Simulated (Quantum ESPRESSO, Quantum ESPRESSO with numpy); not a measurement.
# Mg2SO (invented, alpha-NaFeO2 type): electron mobility, acoustic against temperature, fitted and tested on a withheld row

System: Mg2SO (invented, alpha-NaFeO2 type), 1 O, 1 S and 2 Mg in the cell, space group R-3m. Cell as run: a = 5.876, b = 5.876, c = 5.876 Å, angles 33.3, 33.3, 33.3°, 4 atoms. From the study “Mg2SO (invented, alpha-NaFeO2 type): polar coupling, polarons and model mobilities”.

Method: DFT PBE, scalar-relativistic, plane waves, GBRV ultrasoft pseudopotentials (Quantum ESPRESSO 7.5). Settings shared by all rows: cutoff 45 Ry, fixed occupations. The continuum model cannot tell whether a carrier traps itself on a few atoms, as holes do in many halides and oxides. Two models stand side by side: the polaron model dresses the carrier and counts polar modes alone, while the relaxation-time model keeps the bare mass and adds acoustic and impurity scattering, so their mobilities need not agree. Hellwarth's formula also reads low where kT is well under the phonon energy, by about 3kT/2ħω. These are closed-form models on parabolic, isotropic bands, good for trends.

Models at n = N_ionised = 1e16 cm^-3; no intervalley or optical deformation scattering.

Computed values, one withheld:

| temperature (K) | electron mobility, acoustic (cm²/Vs) |
| --- | --- |
| 100 | 543000 |
| 150 | 296000 |
| 200 | 192000 |
| 300 | 105000 |
| 400 | ? |
| 500 | 48600 |
| 700 | 29400 |

Q: Choose a law, fit it, and give the withheld electron mobility, acoustic (temperature = 400 K).

**Law.** Phonon-limited mobilities often follow a power of the temperature over a limited range, a straight line of ln μ against ln T. Only rows from 200 K up are used. In symbols, ln μ = c0 + c1 ln T, with electron mobility, acoustic in cm²/Vs.

**Fit.** Least squares on 4 rows: the means are 5.94195 for ln T and 11.2018 for ln μ; the sums about the means are Sxx = 0.916402 and Sxy = -1.37398. So c1 = Sxy/Sxx = -1.4993 and c0 = 11.2018 − c1 × 5.94195 = 20.111.

| temperature (K) | ln T | ln μ | computed | fit | computed − fit |
| --- | --- | --- | --- | --- | --- |
| 200 | 5.2983 | 12.1653 | 192000 | 192386.0 | -386.0 |
| 300 | 5.7038 | 11.5617 | 105000 | 104745.9 | 254.1 |
| 500 | 6.2146 | 10.7914 | 48600 | 48700.8 | -100.8 |
| 700 | 6.5511 | 10.2887 | 29400 | 29405.5 | -5.5 |

The exponent is c1 = -1.5, so μ goes as T^-1.5 over this range. This recovers the T^(−3/2) law that the deformation-potential formula has built in.

**Prediction.** At temperature = 400 K, ln T = 5.9915, the fit gives ln μ = 11.1279, so the law predicts 68046.3 cm²/Vs. The computed value is 67900 cm²/Vs, 146.3 below the prediction (0.2 % of it). The row lies between fitted rows, so this is an interpolation.

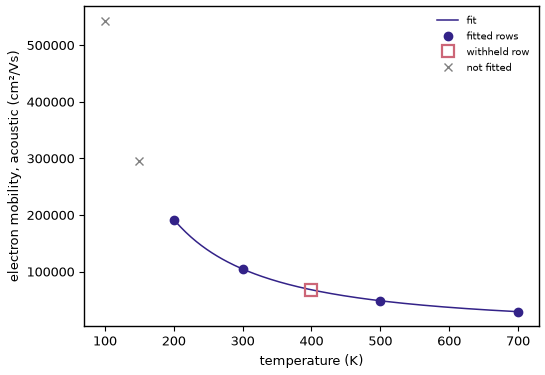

The rows, the fitted law and the withheld row.

Measured cost of this study's runs, whether or not they are used above (PBE, Mg2SO, 4 atoms, cutoff 45 Ry), on shared hosts:

| program | run | k-mesh | dense mesh | hardware | runs | wall time |
| --- | --- | --- | --- | --- | --- | --- |
| Quantum ESPRESSO's pw.x | SCF | 6×6×6 | – | 4 MPI ranks of Arm Neoverse V1 | 1 | 13 s |
| Quantum ESPRESSO's pw.x | cell relaxation | 9×9×9 | – | 4 MPI ranks of Arm Neoverse V1 | 1 | 5.5 min |
| Quantum ESPRESSO's pw.x | SCF | 9×9×9 | – | 4 MPI ranks of Arm Neoverse V1 | 1 | 41 s |
| Quantum ESPRESSO's pw.x | states at fixed density | 12×12×12 | 12×12×12 | 4 MPI ranks of Arm Neoverse V1 | 1 | 52 s |
| Quantum ESPRESSO's pw.x | bands at fixed density | – | – | 4 MPI ranks of Arm Neoverse V1 | 8 | 2.1 to 28 s each |
| Quantum ESPRESSO's pw.x | relaxation of atoms | 6×6×6 | – | 4 MPI ranks of Arm Neoverse V1 | 6 | 42 s to 2.8 min each |
| Quantum ESPRESSO's ph.x | phonons by linear response | 9×9×9 | – | 4 MPI ranks of Arm Neoverse V1 | 1 | 29 min |
| Quantum ESPRESSO's dynmat.x | zone-centre modes, IR and Raman | 9×9×9 | – | 1 thread of Arm Neoverse V1 | 3 | 0.46 s each |

Each time is that of one step. Some steps read the files of earlier runs, which need not all be listed here.

[Hosts, paths, dates, database ids (printed as entryN), source tags and the programs' standing remarks are cut or masked in the printed files.]
